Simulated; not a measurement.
```sh
dft run in.yaml --threads 2 --pin off --events-out ev --progress --plain --max-ram 4352MiB
```

```yaml
crystal:
  periodic: [false, false, false]
  atoms:
    - {symbol: Al, position_ang: [0.186864, 1.852065, -0.796934]}
    - {symbol: C, position_ang: [0.688186, -0.031677, -0.916356]}
    - {symbol: C, position_ang: [0.177351, -0.806383, 0.001576]}
    - {symbol: Si, position_ang: [-0.615962, -1.554071, 1.310119]}
    - {symbol: H, position_ang: [0.633599, 2.870232, -1.932862]}
    - {symbol: H, position_ang: [-0.677984, 2.299444, 0.448838]}
    - {symbol: H, position_ang: [1.325585, -0.455708, -1.696827]}
    - {symbol: H, position_ang: [-1.876071, -2.279248, 1.064814]}
    - {symbol: H, position_ang: [0.158422, -1.894644, 2.517623]}
basis:
  gaussian: {orbitals: def2-TZVPP}
hamiltonian: {xc: pbe0, dispersion: d4}
output: {orbitals: {seedname: orbitals}}
```

Work out the structure from the coordinates.

The molecule is C₂H₅AlSi. SMILES: `[AlH2][CH]=C=[SiH2]`. Among its groups: Si–H bond. Coordination, clear cases only: 1 Al trigonal planar; 1 C trigonal planar.

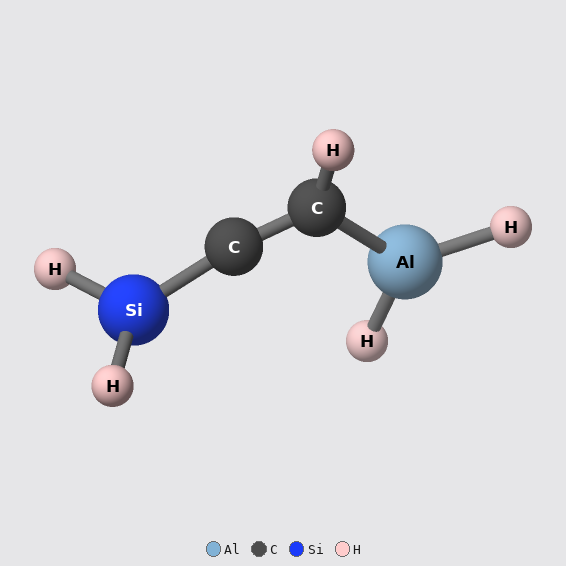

A run of the PBE0-D4/def2-TZVPP calculation behind this (9 atoms in its input) took 3.1 s of wall time on 2 threads of Arm Neoverse V2. The host was shared, so the time is rough. The program was a development build.
